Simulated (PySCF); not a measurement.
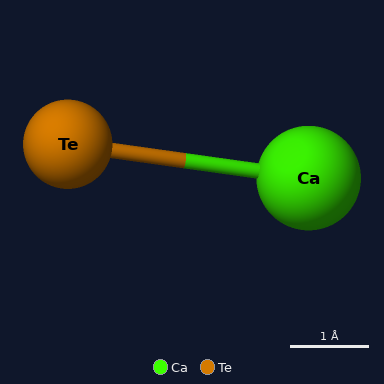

A diatomic species, drawn at its LDA/3-21G (UKS) bond length. The species is neutral and a spin triplet. Singly occupied orbitals: π↑ σ↑. Program: PySCF 2.14.0; non-relativistic.

Give the equilibrium distance, the harmonic wavenumber and the dissociation energy to ground-configuration atoms with BLYP/3-21G (UKS); CCSD(T)/3-21G (UHF); CCSD/3-21G (UHF); HSE06/3-21G (UKS); LDA/3-21G (UKS); PBE/3-21G (UKS); PBE0/3-21G (UKS); PBEsol/3-21G (UKS); r2SCAN/3-21G (UKS).

The species is CaTe.

```
              level  r_e (Å)  ω_e (cm⁻¹)  D_e (eV)
   BLYP/3-21G (UKS)    3.276         165      1.27
CCSD(T)/3-21G (UHF)    3.294         171      0.80
   CCSD/3-21G (UHF)    3.292         172      0.78
  HSE06/3-21G (UKS)    3.232         178      1.46
    LDA/3-21G (UKS)    3.199         179      1.68
    PBE/3-21G (UKS)    3.249         172      1.45
   PBE0/3-21G (UKS)    3.229         179      1.43
 PBEsol/3-21G (UKS)    3.225         176      1.57
 r2SCAN/3-21G (UKS)    3.236         180      1.59
```
